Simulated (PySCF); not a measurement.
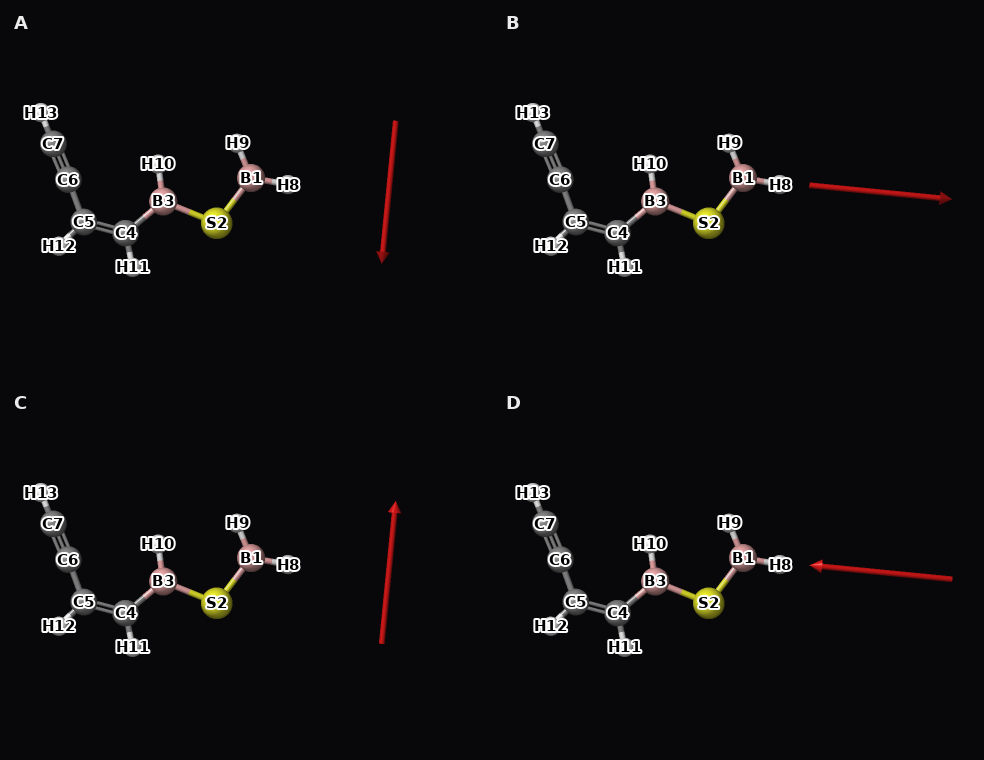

The same molecule four times, each with an arrow. Computed geometry: GFN2-xTB optimisation. No frequency run is at hand to confirm it as a minimum. Method: PBE0/def2-SVPD, gas phase (PySCF 2.14.0).

**Which arrow points along the dipole moment, from the negative to the positive end?**

D. The dipole moment is 1.66 D; it points from the side of H8 to the side of H13 (the outermost atoms at the two ends).

The geometry is semi-empirical. Around B such bond lengths and angles can be off by a tenth of an ångström or more and by several degrees, and values that hang on the shape move with them.

Timing: the TDDFT PBE0/def2-SVPD run behind this (13 atoms in its input) took 47 s on one thread of Arm Neoverse N1, with a peak memory of 0.75 GiB. The host was shared, so the time is rough.
